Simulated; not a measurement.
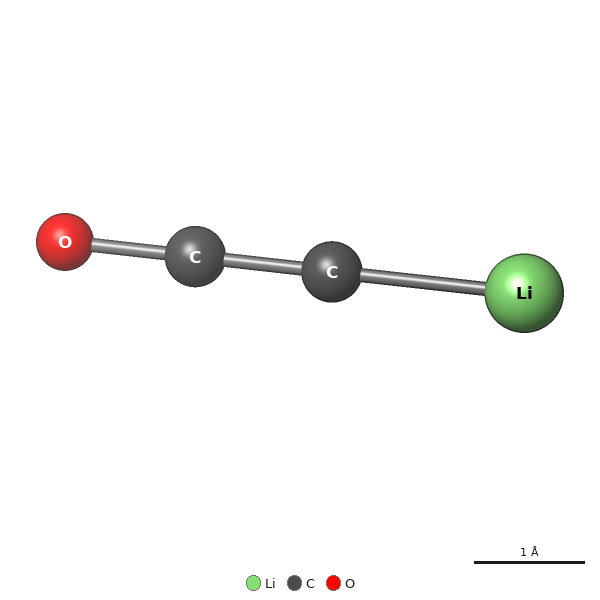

Atoms fade into the background with distance from the viewer. State: charge −1, singlet. The computed structure is the end point of a PBE0-D4/def2-TZVPD optimisation. No frequency run is at hand to confirm it as a minimum. Masses are those of the most abundant isotopes; constants are for the rigid equilibrium geometry.

**What kind of rotor is it, and what are its rotational constants in GHz?**

A linear rotor (C∞v) with B = 4.91 GHz.

The PBE0-D4/def2-TZVPD run behind this (4 atoms in its input) took 20 s of wall time on 2 threads of Arm Neoverse V2. The host was shared with other jobs. The program was a development build.
